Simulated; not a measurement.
## Run report: Cl$_{2}$, geometry relaxation

Cl$_{2}$, computed with RHF-CCSD(T), frozen core/def2-TZVPD.

Figures and captions count atoms from 1; the log counts them from 0 in places.

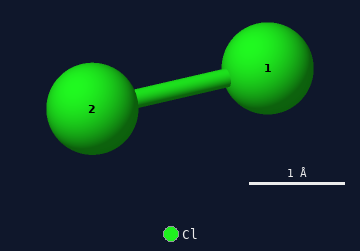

**Figure 1.** The starting structure (ball-and-stick view, seen at a tilt; atoms are numbered from 1 in the order of the input).

## Input
```yaml
crystal:
  periodic: [false, false, false]
  atoms:
    - { symbol: Cl, position_ang: [0.0, 0.0, 0.0] }
    - { symbol: Cl, position_ang: [2.04, 0.0, 0.0] }
basis:
  gaussian: { orbitals: def2-TZVPD }
hamiltonian:
  xc: hf
output:
  forces: true
correlation:
  method: ccsd_t
relax:
  f_tol: 0.003
  max_steps: 120
```

Run on 1 thread of Arm Neoverse V2, 24 GiB of memory available, shared host.

Run as:
```bash
dft run input.yaml --threads 1 --pin off --max-ram 2560MiB --backend cpu --events-out ev --progress --plain --runs-dir out
```

## Output
```
The last accepted step is kept in [file] (removed where the run ends without a failure and the disk answers)
Engine: dft, aarch64-unknown-linux-gnu
Functional definition: HF
  exchange = exact_x
  correlation = 0
573 factors; integrals over basis functions are off by at most 3.1e-4 eV
mean field evaluation 1: about -25006.1676 eV, gradient 1.3e1 eV
mean field evaluation 2: about -25006.3164 eV, gradient 1.4e1 eV
mean field evaluation 4: about -25006.7819 eV, gradient 1.1e0 eV
mean field evaluation 8: about -25006.7933 eV, gradient 7.6e-6 eV
mean field evaluation 16: about -25006.5849 eV, gradient 1.1e0 eV
mean field -25006.79332127 eV, -918.9827043432 hartree, gradient 2.6e-6 eV, S^2 0.000000; 0 other end points of the search recorded, 0 dependent functions left out
10 core orbitals not correlated: weight in the atoms' cores, before any rotation towards them, 1.000 or more for the frozen orbitals, at most 0.000 for the correlated occupied ones
reference -25006.79332127 eV, -918.9827043432 hartree; 7, 7 occupied and 75, 75 virtual orbitals, 573 factors
second order -10.23449416 eV of doubles, -0.00000000 eV of singles
cycle   1  -10.87241129 eV  change   -6.4e-1 eV  update   6.4e-2
cycle   2  -11.15394810 eV  change   -2.8e-1 eV  update   2.0e-2
cycle   3  -11.19024622 eV  change   -3.6e-2 eV  update   7.2e-3
cycle   4  -11.18688311 eV  change    3.4e-3 eV  update   1.8e-3
cycle   5  -11.18687182 eV  change    1.1e-5 eV  update   5.0e-4
cycle   6  -11.18682626 eV  change    4.6e-5 eV  update   2.0e-4
cycle   7  -11.18683582 eV  change   -9.6e-6 eV  update   6.3e-5
cycle   8  -11.18686037 eV  change   -2.5e-5 eV  update   2.1e-5
cycle   9  -11.18685956 eV  change    8.1e-7 eV  update   6.0e-6
cycle  10  -11.18685733 eV  change    2.2e-6 eV  update   1.6e-6
perturbative tasks: 0 of 350
perturbative tasks: 32 of 350
perturbative tasks: 64 of 350
perturbative tasks: 96 of 350
perturbative tasks: 128 of 350
perturbative tasks: 160 of 350
perturbative tasks: 192 of 350
perturbative tasks: 224 of 350
perturbative tasks: 256 of 350
perturbative tasks: 288 of 350
perturbative tasks: 320 of 350
perturbative correction -0.50768687 eV, -0.0186571483 hartree
the calculation of the forces begins
relax step   1: F+E_penalty+E_count = -25018.48786547 eV  Δ(F+E_penalty+E_count) = +0.000e0 eV  max|allowed force component| = 5.568e-1 eV/Å  Δτ_max = 0.0000 Å  (65 SCF iters, accepted)
these checks for a lower state are left out or cut short: starts, cluster_reference, orbital_swaps, neighbouring_geometries, increment
573 factors; integrals over basis functions are off by at most 3.1e-4 eV
mean field evaluation 32: about -25006.8272 eV, gradient 1.8e-5 eV
mean field -25006.82720248 eV, -918.9839494549 hartree, gradient 1.3e-6 eV, S^2 0.000000; 0 other end points of the search recorded, 0 dependent functions left out
10 core orbitals not correlated: weight in the atoms' cores, before any rotation towards them, 1.000 or more for the frozen orbitals, at most 0.000 for the correlated occupied ones
reference -25006.82720248 eV, -918.9839494549 hartree; 7, 7 occupied and 75, 75 virtual orbitals, 573 factors
second order -10.22294074 eV of doubles, -0.00000000 eV of singles
cycle   1  -10.85802306 eV  change   -6.4e-1 eV  update   6.4e-2
cycle   2  -11.13577584 eV  change   -2.8e-1 eV  update   2.0e-2
cycle   3  -11.17068816 eV  change   -3.5e-2 eV  update   7.0e-3
cycle   4  -11.16739375 eV  change    3.3e-3 eV  update   1.8e-3
cycle   5  -11.16736002 eV  change    3.4e-5 eV  update   4.7e-4
cycle   6  -11.16731515 eV  change    4.5e-5 eV  update   1.8e-4
cycle   7  -11.16732205 eV  change   -6.9e-6 eV  update   5.8e-5
cycle   8  -11.16734513 eV  change   -2.3e-5 eV  update   1.9e-5
cycle   9  -11.16734501 eV  change    1.2e-7 eV  update   5.4e-6
cycle  10  -11.16734295 eV  change    2.1e-6 eV  update   1.4e-6
perturbative tasks: 0 of 350
perturbative tasks: 32 of 350
perturbative tasks: 64 of 350
perturbative tasks: 96 of 350
perturbative tasks: 128 of 350
perturbative tasks: 160 of 350
perturbative tasks: 192 of 350
perturbative tasks: 224 of 350
perturbative tasks: 256 of 350
perturbative tasks: 288 of 350
perturbative tasks: 320 of 350
perturbative correction -0.50223415 eV, -0.0184567646 hartree
the calculation of the forces begins
relax step   2: F+E_penalty+E_count = -25018.49677958 eV  Δ(F+E_penalty+E_count) = -8.914e-3 eV  max|allowed force component| = 5.311e-3 eV/Å  Δτ_max = 0.0157 Å  (57 SCF iters, accepted)
these checks for a lower state are left out or cut short: starts, cluster_reference, orbital_swaps, neighbouring_geometries, increment
573 factors; integrals over basis functions are off by at most 3.1e-4 eV
mean field -25006.82698702 eV, -918.9839415369 hartree, gradient 1.3e-6 eV, S^2 0.000000; 0 other end points of the search recorded, 0 dependent functions left out
10 core orbitals not correlated: weight in the atoms' cores, before any rotation towards them, 1.000 or more for the frozen orbitals, at most 0.000 for the correlated occupied ones
reference -25006.82698702 eV, -918.9839415369 hartree; 7, 7 occupied and 75, 75 virtual orbitals, 573 factors
second order -10.22303796 eV of doubles, -0.00000000 eV of singles
cycle   1  -10.85814812 eV  change   -6.4e-1 eV  update   6.4e-2
cycle   2  -11.13593371 eV  change   -2.8e-1 eV  update   2.0e-2
cycle   3  -11.17085787 eV  change   -3.5e-2 eV  update   7.0e-3
cycle   4  -11.16756270 eV  change    3.3e-3 eV  update   1.8e-3
cycle   5  -11.16752896 eV  change    3.4e-5 eV  update   4.8e-4
cycle   6  -11.16748414 eV  change    4.5e-5 eV  update   1.8e-4
cycle   7  -11.16749152 eV  change   -7.4e-6 eV  update   5.8e-5
cycle   8  -11.16751426 eV  change   -2.3e-5 eV  update   1.9e-5
cycle   9  -11.16751399 eV  change    2.6e-7 eV  update   5.4e-6
cycle  10  -11.16751219 eV  change    1.8e-6 eV  update   1.4e-6
perturbative tasks: 0 of 350
perturbative tasks: 32 of 350
perturbative tasks: 64 of 350
perturbative tasks: 96 of 350
perturbative tasks: 128 of 350
perturbative tasks: 160 of 350
perturbative tasks: 192 of 350
perturbative tasks: 224 of 350
perturbative tasks: 256 of 350
perturbative tasks: 288 of 350
perturbative tasks: 320 of 350
perturbative correction -0.50228126 eV, -0.0184584957 hartree
the calculation of the forces begins
relax step   3: F+E_penalty+E_count = -25018.49678047 eV  Δ(F+E_penalty+E_count) = -8.880e-7 eV  max|allowed force component| = 1.243e-4 eV/Å  Δτ_max = 0.0001 Å  (56 SCF iters, accepted)
573 factors; integrals over basis functions are off by at most 3.1e-4 eV
mean field evaluation 64: about -25006.3304 eV, gradient 1.4e1 eV
mean field -25006.82698702 eV, -918.9839415369 hartree, gradient 1.3e-6 eV, S^2 0.000000; 1 other end points of the search recorded, 0 dependent functions left out
mean field evaluation 96: about -25006.8270 eV, gradient 1.2e-5 eV
10 core orbitals not correlated: weight in the atoms' cores, before any rotation towards them, 1.000 or more for the frozen orbitals, at most 0.000 for the correlated occupied ones
reference -25006.82698702 eV, -918.9839415369 hartree; 7, 7 occupied and 75, 75 virtual orbitals, 573 factors
second order -10.22303796 eV of doubles, -0.00000000 eV of singles
cycle   1  -10.85814812 eV  change   -6.4e-1 eV  update   6.4e-2
cycle   2  -11.13593371 eV  change   -2.8e-1 eV  update   2.0e-2
cycle   3  -11.17085787 eV  change   -3.5e-2 eV  update   7.0e-3
cycle   4  -11.16756270 eV  change    3.3e-3 eV  update   1.8e-3
cycle   5  -11.16752896 eV  change    3.4e-5 eV  update   4.8e-4
cycle   6  -11.16748414 eV  change    4.5e-5 eV  update   1.8e-4
cycle   7  -11.16749152 eV  change   -7.4e-6 eV  update   5.8e-5
cycle   8  -11.16751426 eV  change   -2.3e-5 eV  update   1.9e-5
cycle   9  -11.16751400 eV  change    2.6e-7 eV  update   5.4e-6
cycle  10  -11.16751219 eV  change    1.8e-6 eV  update   1.4e-6
```

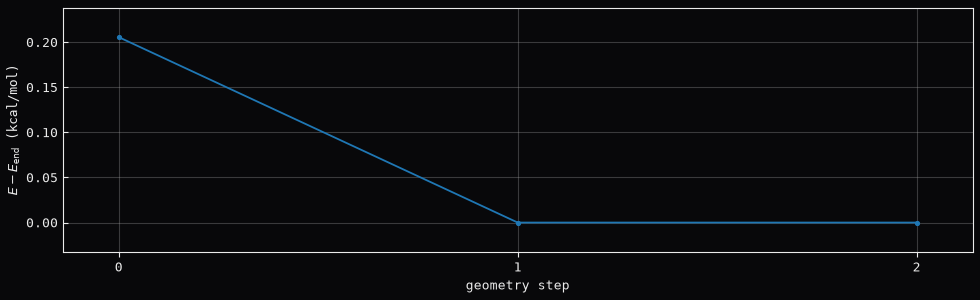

**Figure 2.** Progress of the relaxation, step by step (the first geometry is step 0 here and step 1 in the log).

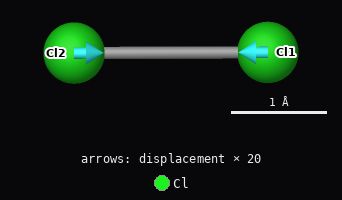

**Figure 3.** The starting structure with the displacements as teal arrows, magnified 20 times (ball-and-stick view, seen at a tilt). The two geometries are laid on each other by the best rigid fit. The energy falls by 0.21 kcal/mol in 2 geometry steps. The largest force component goes from 0.56 to 0.00012 eV/Å. The largest moves after the best rigid fit, 0.016 Å, are those of Cl1 and Cl2. Among the contacts that change: Cl1–Cl2 2.040 → 2.009 Å. (Atoms are counted from 1 in the order of the input.)

```
perturbative tasks: 0 of 350
perturbative tasks: 32 of 350
perturbative tasks: 64 of 350
perturbative tasks: 96 of 350
perturbative tasks: 128 of 350
perturbative tasks: 160 of 350
perturbative tasks: 192 of 350
perturbative tasks: 224 of 350
perturbative tasks: 256 of 350
perturbative tasks: 288 of 350
perturbative tasks: 320 of 350
perturbative correction -0.50228126 eV, -0.0184584958 hartree
the calculation of the forces begins
Total energy: -25018.49678047 eV, -919.4127985361 hartree
Atom 0 at     0.015598    -0.000000     0.000000 Å, force     0.000124     0.000000     0.000000 eV/Å
Atom 1 at     2.024402     0.000000    -0.000000 Å, force    -0.000124     0.000000    -0.000000 eV/Å
Dipole moment:    -0.000000    -0.000000     0.000000 e Å
```

## Trajectory as extended XYZ (Å, eV, eV/Å), 3 frames, from step=1 to step=3
```
2
Properties=species:S:1:pos:R:3:forces:R:3 step=1 energy=-25018.48786
Cl    0.0000    0.0000    0.0000    0.5568   0.0000   0.0000
Cl    2.0400    0.0000    0.0000   -0.5568   0.0000   0.0000
2
Properties=species:S:1:pos:R:3:forces:R:3 step=2 energy=-25018.49678
Cl    0.0157    0.0000    0.0000   -0.0053   0.0000   0.0000
Cl    2.0243    0.0000    0.0000    0.0053   0.0000   0.0000
2
Properties=species:S:1:pos:R:3:forces:R:3 step=3 energy=-25018.49678
Cl    0.0156    0.0000    0.0000    0.0001   0.0000   0.0000
Cl    2.0244    0.0000    0.0000   -0.0001   0.0000   0.0000
```

## Key numbers

- outcome: converged
- total energy: −25018.4968 eV
- mean-field energy: −25006.8270 eV
- T1 diagnostic: 0.009
- largest force (length of the vector) at the end: under 0.001 eV/Å
- wall time: 43 s
- peak memory: 0.34 GiB
